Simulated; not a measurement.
**Lattice dynamics of (BP)2(SiC)1 [001] superlattice, started as zinc blende**

How does (BP)2(SiC)1 [001] superlattice, started as zinc blende vibrate, and is this structure a minimum?

Program: an electronic-structure code. Level of theory: DFT PBE, scalar-relativistic, plane waves, PAW. Results are calculated unless marked as measured.

The structure was built from a prototype and need not be the compound's stable phase.

## 1. The starting structure

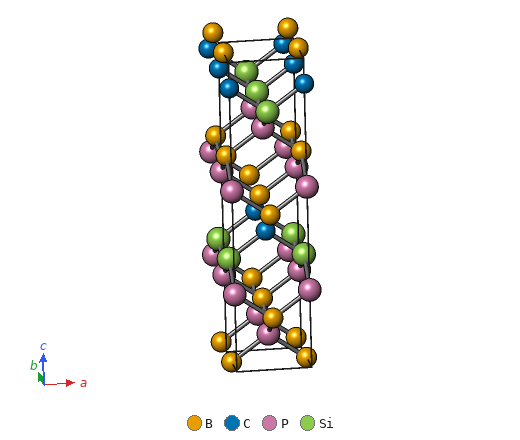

Start, viewed slightly off an axis; boron orange, carbon blue, phosphorus pink, silicon green. 1×2×1 cells are drawn. This picture shows the conventional cell, with its axes. Bonds to atoms that aren't drawn are left out. Some periodic images of atoms are drawn too.

## 2. Rough relaxation

A rough relaxation comes first, because large forces or stress need no tight tolerances yet.

input.yaml

```yaml
crystal:
  lattice:
    - [2.24, 2.24, 0.0]
    - [-2.24, 2.24, 0.0]
    - [2.24, 0.0, 6.72]
  atoms:
    - { symbol: B, position: [0.0, 0.0, 0.0] }
    - { symbol: B, position: [0.333333, 0.666667, 0.333333] }
    - { symbol: C, position: [0.083333, 0.416667, 0.833333] }
    - { symbol: P, position: [0.416667, 0.083333, 0.166667] }
    - { symbol: P, position: [0.75, 0.75, 0.5] }
    - { symbol: Si, position: [0.666667, 0.333333, 0.666667] }
kpoints:
  mp_grid: { grid: [6, 6, 6] }
hamiltonian:
  xc: pbe
scf:
  occupations: { method: gaussian, width: 0.1 }
output:
  forces: true
  stress: true
  eigenvalues: true
relax:
  adjacent_minimum: "off"
  f_tol: 0.05
  max_steps: 80
  cell: { stress_tol: 0.5 }
```

The run is started by

```
> dft run input.yaml --threads 4 --pin off --max-ram 14336MiB --backend cpu --events-out ev --progress --plain --runs-dir out
```

Numbers of over 12 decimals in the logs are rounded to 6 here.

What it wrote:

```text
[...]
- [2.255532, 2.255532, 0]
    - [-2.253602, 2.253602, 0]
    - [2.254567, 0.000964994, 6.842627]
  atoms:
    - { symbol: B, position: [0.00879741, -0.00879741, -0.017595] }
    - { symbol: B, position: [0.340715, 0.659285, 0.318569] }
    - { symbol: C, position: [0.072528, 0.427472, 0.854943] }
    - { symbol: P, position: [0.423821, 0.076179, 0.152358] }
    - { symbol: P, position: [0.758420, 0.741580, 0.483161] }
    - { symbol: Si, position: [0.645718, 0.354282, 0.708564] }
[key lines of the parts left out:]
SCF converged after 6 iterations
Free energy (F): -2710.576347 eV
Fermi energy:    9.900032 eV
P = ⅓ Tr σ = 0.1332 GPa (1.332 kbar)
```

Wall time 11 s (4 threads of Arm Neoverse V2, shared host); peak memory 0.42 GiB.

Step by step:

```tsv
step	energy less that of the first step (eV)	largest force component (eV/Å)	pressure (GPa)	volume (Å³)
1	0.0000	10.6046	16.94	67.44
2	-2.0683	2.6830	2.70	69.17
3	-2.2233	0.3756	0.31	69.42
4	-2.2542	0.0849	0.30	69.48
5	-2.2549	0.0461	0.07	69.56
6*	-2.2577	0.0459	0.13	69.56
```

Relaxation steps marked * repeat the geometry before them on a plane-wave basis chosen anew for their cell, so energy and pressure can jump there.

The run keeps the 4 symmetry operations that it works with, so distortions that break them were not tested.

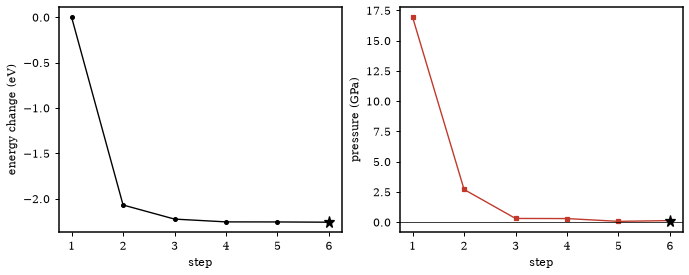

Energy and pressure along the relaxation. Stars mark steps on a basis chosen anew.

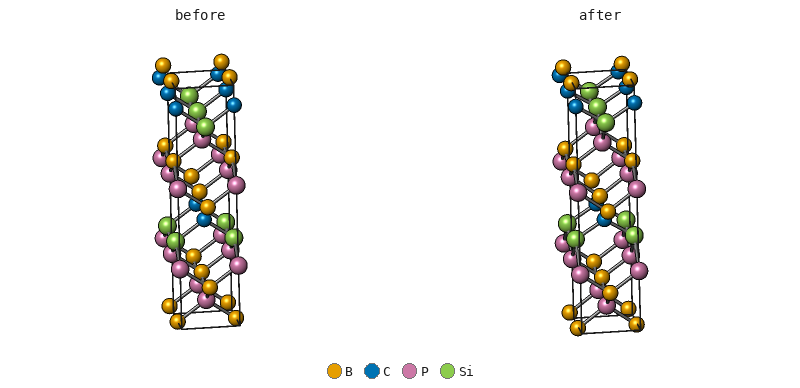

The structure before and after the relaxation, drawn at the same scale. Bonds to atoms that aren't drawn are left out.

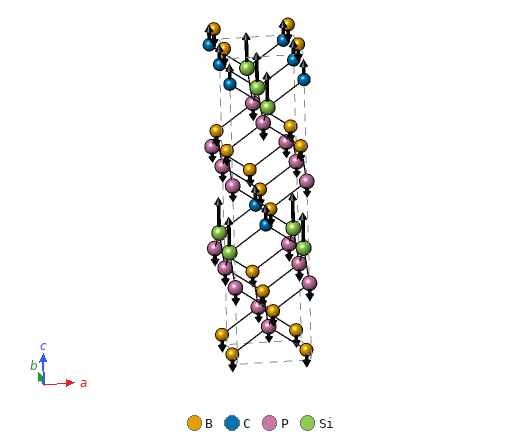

Displacements in the relaxation, exaggerated, measured against the changing cell; the longest in the cell stands for 0.29 Å. Bonds to atoms that aren't drawn are left out. 1×2×1 conventional cells are drawn. Some periodic images of atoms are drawn too.

```tsv
conventional cell, symmetrised	before	after	change
a (Å)	3.168	3.187	+0.6 %
b (Å)	3.168	3.190	+0.7 %
c (Å)	13.440	13.685	+1.8 %
volume (Å³/atom)	11.24	11.59	+3.2 %
```

The atoms that moved most (Å, as changes of fractional coordinates times the final cell):

```tsv
atom	dx	dy	dz	length
Si6	0.000	0.000	0.287	0.287
C3	0.000	0.000	0.148	0.148
B1	0.000	0.000	-0.120	0.120
P5	0.000	0.000	-0.115	0.115
B2	0.000	0.000	-0.101	0.101
P4	0.000	0.000	-0.098	0.098
```

A gap read on the k-mesh alone can miss the band edges.

This step gave:

```
pressure           : 0.1332 GPa
volume per atom    : 11.59 Å³
gap on the k-mesh  : 0.6360 eV
direct gap on mesh : 0.7216 eV
```

In this step the volume went from 11.24 to 11.59 Å³/atom.

## 3. Bringing the structure to rest

The cell and atoms are relaxed, since residual forces and stress would shift the frequencies.

input.yaml

```yaml
crystal:
  lattice:
    - [2.2555317933, 2.2555317933, 0.0]
    - [-2.2536018058, 2.2536018058, 0.0]
    - [2.2545667996, 0.0009649937, 6.8426273657]
  atoms:
    - { symbol: B, position: [0.0087974065, -0.0087974065, -0.017594813] }
    - { symbol: B, position: [0.3407154244, 0.6592845756, 0.3185691512] }
    - { symbol: C, position: [0.0725283352, 0.4274716648, 0.8549433297] }
    - { symbol: P, position: [0.4238211676, 0.0761788324, 0.1523576648] }
    - { symbol: P, position: [0.7584195996, 0.7415804004, 0.4831608009] }
    - { symbol: Si, position: [0.6457180668, 0.3542819332, 0.7085638664] }
kpoints:
  mp_grid: { grid: [8, 8, 8] }
hamiltonian:
  xc: pbe
scf:
  occupations: { method: gaussian, width: 0.02 }
output:
  forces: true
  stress: true
  eigenvalues: true
relax:
  adjacent_minimum: "off"
  f_tol: 0.005
  max_steps: 80
  cell: { stress_tol: 0.05 }
```

What it wrote:

```text
[...]
Crystal: 6 atoms, lattice volume = 69.563 Å³
Basis set: ecut = 420 eV, 1355 PW (Γ), exchange–correlation on 48×48×100 points (8 copies of the dense FFT grid, shifted against one another)
Bands: 18, of which v1, the nominal top of the filled ones, is band 12 counted from 1 (11 counted from 0)
Symmetry: 4 space group operations
[...]
k-points: 95 of 512 (time reversal used)
[...]
- [-2.253238, 2.253238, 1.646471092535706e-11]
    - [2.253272, 3.4102659381228126e-5, 6.852533]
  atoms:
    - { symbol: B, position: [0.00884441, -0.00884441, -0.017689] }
    - { symbol: B, position: [0.340606, 0.659394, 0.318789] }
    - { symbol: C, position: [0.072451, 0.427549, 0.855098] }
    - { symbol: P, position: [0.423799, 0.076201, 0.152402] }
    - { symbol: P, position: [0.758473, 0.741527, 0.483054] }
    - { symbol: Si, position: [0.645827, 0.354173, 0.708346] }
[key lines of the parts left out:]
SCF converged after 8 iterations
Free energy (F): -2710.596121 eV
Fermi energy:    9.897147 eV
P = ⅓ Tr σ = -0.0028 GPa (-0.028 kbar)
```

Elapsed: 17 s, on 4 threads; peak memory 0.49 GiB.

Step by step:

```tsv
step	energy less that of the first step (eV)	largest force component (eV/Å)	pressure (GPa)	volume (Å³)
1	0.0000	0.0461	0.05	69.56
2	-0.0001	0.0294	0.03	69.58
3	-0.0002	0.0192	0.02	69.58
4	-0.0003	0.0017	0.00	69.58
5*	-0.0003	0.0017	0.00	69.58
```

Relaxation steps marked * repeat the geometry before them on a plane-wave basis chosen anew for their cell, so energy and pressure can jump there.

Forces are held to the 4 operations that the run works with; a distortion that breaks them can't arise in this run.

```tsv
conventional cell, symmetrised	before	after	change
a (Å)	3.187	3.187	-0.0 %
b (Å)	3.190	3.187	-0.1 %
c (Å)	13.685	13.705	+0.1 %
volume (Å³/atom)	11.59	11.60	+0.0 %
```

The relaxed structure:

```cif
data_structure
_symmetry_space_group_name_H-M 'P 1'
_symmetry_Int_Tables_number 1
_cell_length_a 3.1867
_cell_length_b 3.1866
_cell_length_c 7.2135
_cell_angle_alpha 102.760
_cell_angle_beta 77.239
_cell_angle_gamma 90.000
_cell_volume 69.58
loop_
_atom_site_label
_atom_site_type_symbol
_atom_site_fract_x
_atom_site_fract_y
_atom_site_fract_z
_atom_site_occupancy
B1 B 0.00884 0.99116 0.98231 1
B2 B 0.34061 0.65939 0.31879 1
C3 C 0.07245 0.42755 0.85510 1
P4 P 0.42380 0.07620 0.15240 1
P5 P 0.75847 0.74153 0.48305 1
Si6 Si 0.64583 0.35417 0.70835 1
```

This step gave:

* pressure: -0.002758 GPa
* gap on the k-mesh: 0.6251 eV
* volume per atom: 11.60 Å³
* direct gap on mesh: 0.7338 eV

In this step the volume went from 11.59 to 11.60 Å³/atom.

## 4. Relaxing to small forces for the phonons

Phonons need a cell at rest on their own settings, so the relaxation is repeated with tight tolerances on forces and stress, using the mesh and the filling of the phonon run that follows.

input.yaml

```yaml
crystal:
  lattice:
    - [2.2533059045, 2.2533059045, 0.0]
    - [-2.2532376991, 2.2532376991, 0.0]
    - [2.2532718018, 3.41027e-05, 6.8525333852]
  atoms:
    - { symbol: B, position: [0.0088444071, -0.0088444071, -0.0176888141] }
    - { symbol: B, position: [0.3406056796, 0.6593943204, 0.3187886408] }
    - { symbol: C, position: [0.0724508247, 0.4275491753, 0.8550983506] }
    - { symbol: P, position: [0.4237990929, 0.0762009071, 0.1524018141] }
    - { symbol: P, position: [0.7584729233, 0.7415270767, 0.4830541535] }
    - { symbol: Si, position: [0.6458270724, 0.3541729276, 0.7083458551] }
kpoints:
  mp_grid: { grid: [8, 8, 8] }
hamiltonian:
  xc: pbe
scf:
  occupations: { method: fixed }
output:
  forces: true
  stress: true
  eigenvalues: true
relax:
  adjacent_minimum: "off"
  f_tol: 0.001
  max_steps: 60
  cell: { stress_tol: 0.01 }
```

What it wrote:

```text
[...]
Crystal: 6 atoms, lattice volume = 69.584 Å³
Basis set: ecut = 420 eV, 1355 PW (Γ), exchange–correlation on 48×48×100 points (8 copies of the dense FFT grid, shifted against one another)
Bands: 18, of which v1, the nominal top of the filled ones, is band 12 counted from 1 (11 counted from 0)
Symmetry: 4 space group operations
[...]
k-points: 95 of 512 (time reversal used)
[...]
- [2.253305, 2.253305, 0]
    - [-2.253141, 2.253141, 0]
    - [2.253223, 8.213845851235797e-5, 6.852645]
  atoms:
    - { symbol: B, position: [0.00884969, -0.00884969, -0.017699] }
    - { symbol: B, position: [0.340606, 0.659394, 0.318788] }
    - { symbol: C, position: [0.072447, 0.427553, 0.855106] }
    - { symbol: P, position: [0.423802, 0.076198, 0.152396] }
    - { symbol: P, position: [0.758472, 0.741528, 0.483057] }
    - { symbol: Si, position: [0.645823, 0.354177, 0.708354] }
[key lines of the parts left out:]
SCF converged after 6 iterations
Free energy (F): -2710.596119 eV
Fermi energy:    9.585537 eV
P = ⅓ Tr σ = 0.0006 GPa (0.006 kbar)
```

Run time: 12 s. Hardware: 4 threads; peak memory 0.48 GiB; 47 s of CPU time.

Little changed from the start: no atom moved by 0.005 Å and no cell edge by 0.1 %.

This step gave:

- pressure: 5.69e-4 GPa
- gap on the k-mesh: 0.6245 eV
- direct gap on mesh: 0.7335 eV

The largest force component left is 0.71 meV/Å and the pressure is 0.001 GPa, within the tolerances set. The cell now holds 11.60 Å³/atom.

(Continued in part 2 of 2.)

[Logs are printed without paths, hosts, clocks, repeated set-up lines and the standing remarks that a program may print on its own settings, such as how far it seeks lower states.]

[Hosts, paths, dates, database ids (printed as entryN), source tags and the programs' standing remarks are cut or masked in the printed files.]
